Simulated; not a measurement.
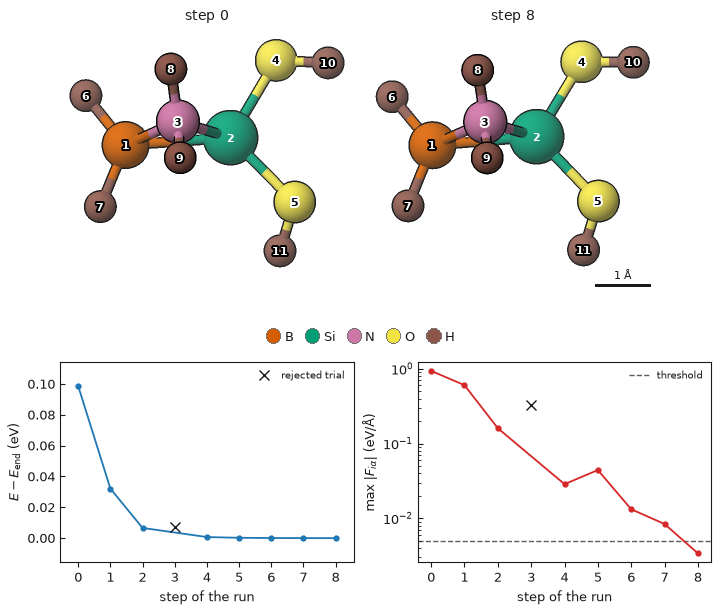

First and last geometry of a relaxation of BSiNH6O2, with the history of the run. Style: ball-and-stick. Shown at a tilt.

The start comes from PBE-D4/def2-SVP.

Theory: RKS PBE0-D4/def2-TZVP.

Input
```yaml
crystal:
  periodic: [false, false, false]
  atoms:
    - {symbol: B, position_ang: [-0.709115, 1.144930, 0.576357]}
    - {symbol: Si, position_ang: [0.080128, -0.034461, -0.764963]}
    - {symbol: N, position_ang: [0.247678, -0.078882, 1.143985]}
    - {symbol: O, position_ang: [1.625181, 0.096834, -1.392919]}
    - {symbol: O, position_ang: [-0.501066, -1.539395, -1.256749]}
    - {symbol: H, position_ang: [-0.222723, 2.249680, 0.734751]}
    - {symbol: H, position_ang: [-1.889823, 0.975165, 0.832025]}
    - {symbol: H, position_ang: [1.128776, 0.217541, 1.579676]}
    - {symbol: H, position_ang: [-0.211299, -0.796390, 1.717125]}
    - {symbol: H, position_ang: [1.978330, -0.747556, -1.729659]}
    - {symbol: H, position_ang: [-1.460767, -1.544466, -1.419029]}
basis:
  gaussian: {orbitals: def2-TZVP}
hamiltonian: {xc: pbe0, dispersion: d4}
relax: {f_tol: 0.005, max_steps: 150}
```

Launched with:
```bash
dft run in.yaml --threads 4 --pin off --events-out ev --progress --plain --max-ram 10444MiB
```

Question: Read the history and describe the run.

Answer: It converged. H11 moves most after the best rigid fit: 0.065 Å. By element the largest moves are H 0.065 Å, Si 0.050 Å, O 0.047 Å, B 0.039 Å, N 0.029 Å. Some distances before and after: Si2–N3 1.917 → 1.850 Å, Si2–O5 1.687 → 1.648 Å, Si2–O4 1.673 → 1.635 Å, B1–Si2 1.953 → 1.927 Å. Bond angles that change, for instance: Si2–O4–H10 113.3° → 116.3°, Si2–B1–N3 63.6° → 61.3°, B1–Si2–N3 50.6° → 52.6°. The energy falls by 0.099 eV in 7 accepted moves (8 points after the start). Largest force component: 0.94 eV/Å at the start, 0.0034 eV/Å at the end. The line search rejected the trial step at point 3 of the run, counted from 0. Cost: 22 s on 4 threads of Intel Xeon Platinum 8488C, with other jobs on the host.
